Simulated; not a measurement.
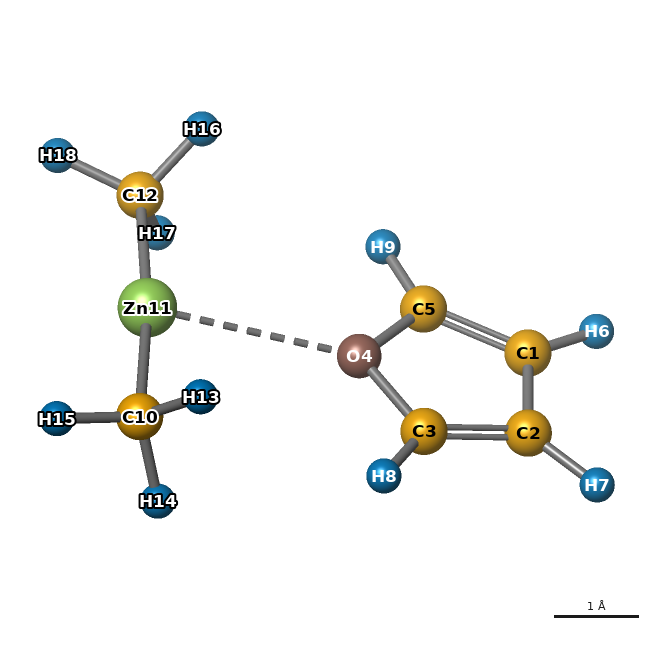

Two molecules or ions; the broken line marks their closest contact (measured against van der Waals radii). The geometry was computed by an optimisation with PBE0-D4/def2-TZVP. No frequency run is at hand to confirm it as a minimum. Program: an electronic-structure code.

> Which two species are they?

C4H4O and C2H6Zn (`[CH3][Zn][CH3].c1ccoc1`).

> How long is the contact?

O4···Zn11 is 2.64 Å.

Give the counterpoise-corrected interaction energy (kJ/mol, monomers kept as in the pair) with ωB97M-V/def2-TZVPPD; B3LYP-D4/def2-TZVPPD; PBE-D4/def2-TZVPPD; ωB97X-V/def2-TZVPPD; PBE0-D4/def2-TZVPPD; BLYP-D4/def2-TZVPPD; B97M-V/def2-TZVPPD.

| level | interaction energy (kJ/mol) |
| --- | --- |
| ωB97M-V/def2-TZVPPD | −20.8 |
| B3LYP-D4/def2-TZVPPD | −20.7 |
| PBE-D4/def2-TZVPPD | −17.8 |
| ωB97X-V/def2-TZVPPD | −20.5 |
| PBE0-D4/def2-TZVPPD | −19.7 |
| BLYP-D4/def2-TZVPPD | −18.6 |
| B97M-V/def2-TZVPPD | −19.4 |

Timing: 21 timed runs behind this (inputs of 9 to 18 atoms) took 1.8 to 7 s of wall time each (median 2.9 s), on one NVIDIA H100 GPU, with 4 threads (processor not recorded). Some GPUs were shared with other jobs. The program was a development build.
